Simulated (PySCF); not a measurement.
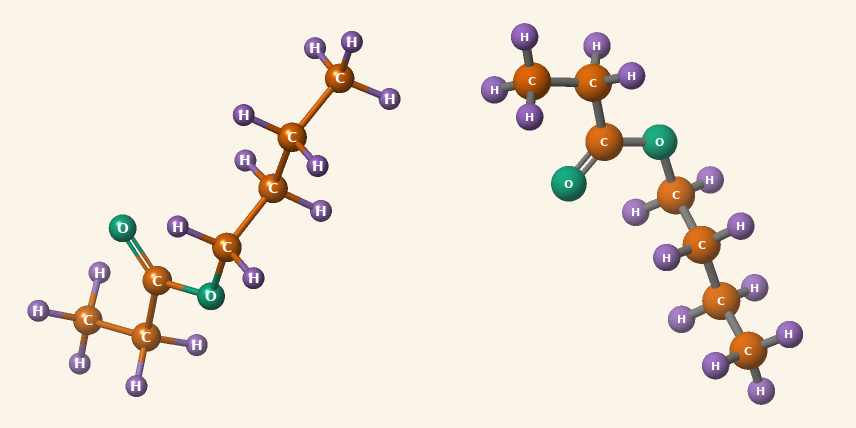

The same structure drawn twice, from different directions.

> Which formula does it have?

C7H14O2, 23 atoms: 7 carbon, 14 hydrogen and 2 oxygen.

> Give the symmetry (Schoenflies symbol).

C1.

> Name some functional groups or characteristic bonds that it holds.

Among them: ester.

> Does it have rings?

It has no ring.

The parts below concern this one geometry. Atoms keep their numbers from picture to picture. The computed structure is the end point of a PBE0-D3(BJ)/def2-SVP optimisation. No frequency run is at hand to confirm it as a minimum.

### Shape

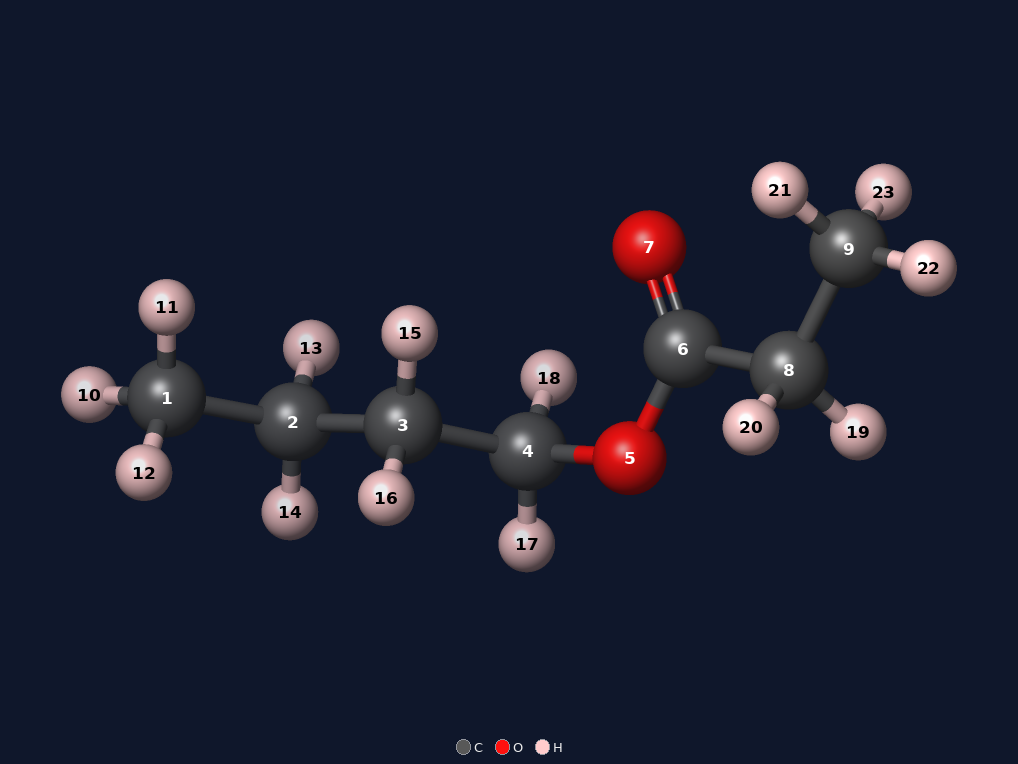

The atoms are numbered. No frequency run is at hand to confirm it as a minimum.

What are the angles C1–C2–H14, C2–C3–C4, C3–C2–H13, C3–C2–H14, C3–C4–O5, C4–C3–H15, C4–C3–H16, C4–O5–C6, O5–C6–O7, C6–C8–H20, C8–C9–H21, C9–C8–H20?

```
    angle  degrees
C1–C2–H14    109.6
 C2–C3–C4    112.3
C3–C2–H13    109.1
C3–C2–H14    109.4
 C3–C4–O5    112.1
C4–C3–H15    108.6
C4–C3–H16    108.9
 C4–O5–C6    116.9
 O5–C6–O7    123.7
C6–C8–H20    107.3
C8–C9–H21    111.1
C9–C8–H20    112.1
```

### Excitation

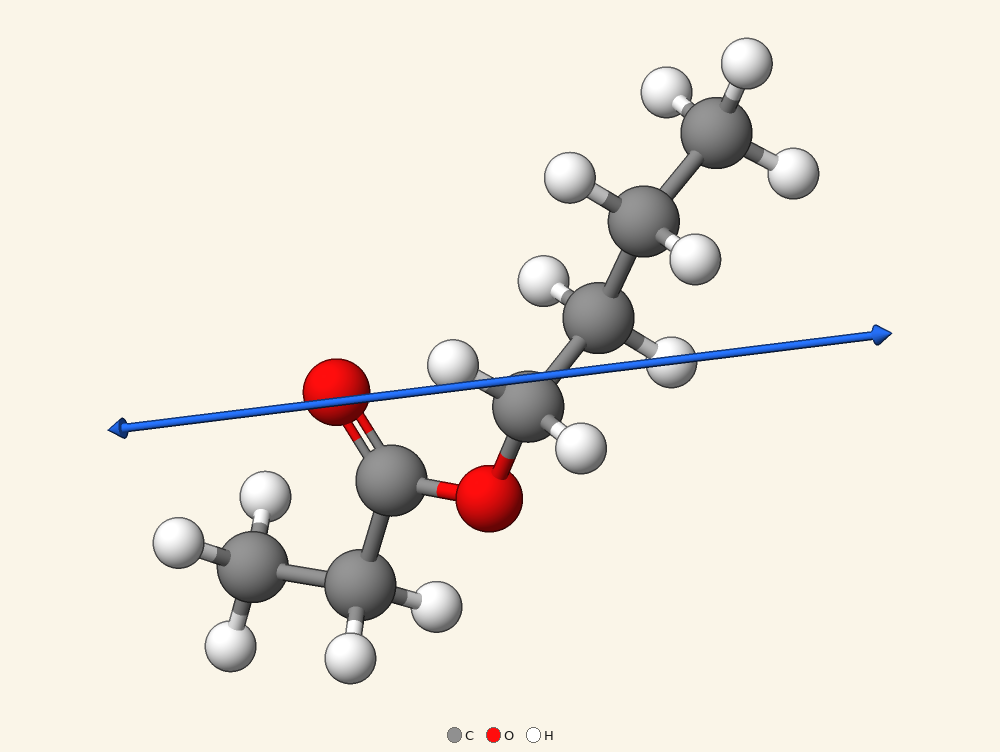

The double arrow shows the direction of the transition dipole to excited singlet state 3 (its length means nothing). No frequency run is at hand to confirm it as a minimum. Level of theory: TDDFT CAM-B3LYP/def2-SVPD, vertical, gas phase, core orbitals frozen in the response (PySCF 2.14.0).

> Where does the transition lie, and how strong is it?

8.08 eV (153 nm), oscillator strength 0.13, mainly HOMO−1 → LUMO+1 (weight 0.57); transition dipole 2.08 D.

### NMR shielding

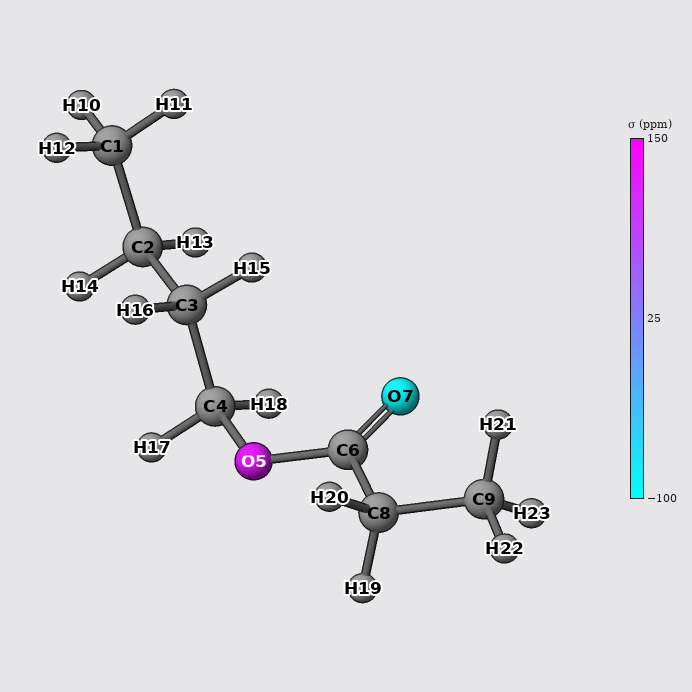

Atoms are coloured by their isotropic NMR shieldings (O only, the others grey). No frequency run is at hand to confirm it as a minimum. Properties computed with GIAO PBE0/pcSseg-1 NMR shielding, non-relativistic, gas phase (PySCF 2.14.0).

List the isotropic NMR shieldings of the O atoms.

```csv
atom,σ (ppm)
O5,123.5
O7,−95.8
```

### Polarisability

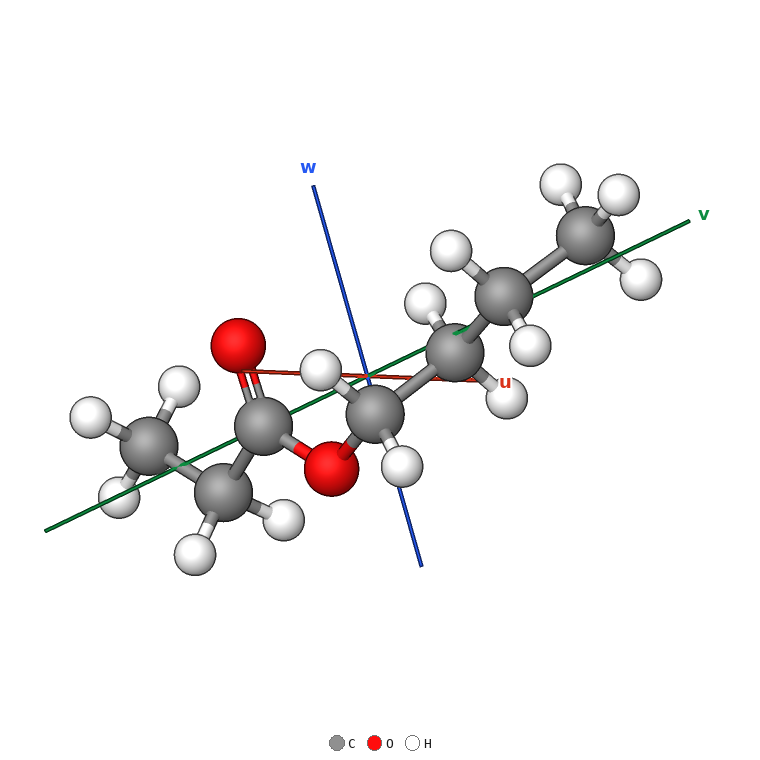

The lines u, v and w are the principal axes of the static dipole polarisability. No frequency run is at hand to confirm it as a minimum. Method: CAM-B3LYP/def2-SVPD (PySCF 2.14.0).

> Along which axis is the molecule most polarisable, and along which least?

Most along v, least along u.

> Give the three principal values.

u 80.7, v 112.3, w 86.1 bohr³; mean 93.0, anisotropy 29.3 bohr³.

Wall times with 23 atoms in the input: PBE0/pcSseg-1 NMR shielding, 47 s; PBE0-D3(BJ)/def2-SVP geometry optimisation, 5.1 min; TDDFT CAM-B3LYP/def2-SVPD, 9.7 min. They ran on one thread (processor not recorded). This isn't a like-for-like benchmark.
